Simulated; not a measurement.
System: CdF₂, space group I4/mmm (No. 139), 3 atoms in the cell, fluorite type, uniaxial (x) strain +3.0%.

```cif
data_structure
_symmetry_space_group_name_H-M 'I4/mmm'
_symmetry_Int_Tables_number 139
_cell_length_a 3.8101
_cell_length_b 3.8101
_cell_length_c 5.5473
_cell_angle_alpha 90.000
_cell_angle_beta 90.000
_cell_angle_gamma 90.000
_cell_volume 80.53
loop_
_atom_site_label
_atom_site_type_symbol
_atom_site_symmetry_multiplicity
_atom_site_Wyckoff_symbol
_atom_site_fract_x
_atom_site_fract_y
_atom_site_fract_z
_atom_site_occupancy
Cd1 Cd 2 a 0.00000 0.00000 0.00000 1
F1 F 4 d 0.00000 0.50000 0.25000 1
```

Method: DFT, HSE06, plane waves, PAW, no spin polarisation, 6×6×6 k mesh, 420 eV cutoff.

What will the density of states look like?

There is a gap; over the k points computed it is 5.07 eV (indirect; the smallest direct gap is 5.64 eV). Within the window shown, the tallest peak of the filled states lies 4.9 eV under the valence-band top, at about 11 states per eV and cell.

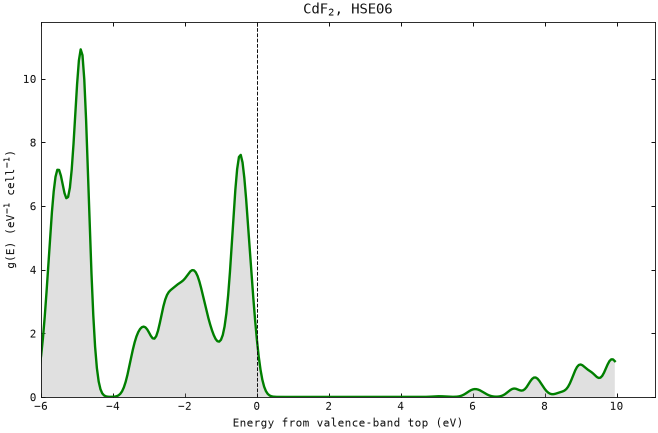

Density of states. Energies are counted from the top of the valence band. The curve is built from the levels of the k mesh with Gaussians 0.4 eV wide, which also blur the band edges.

Run time: the HSE06 single point behind this (3 atoms in its input) took 27 s (wall time) on 4 threads (processor not recorded). The program was a development build.
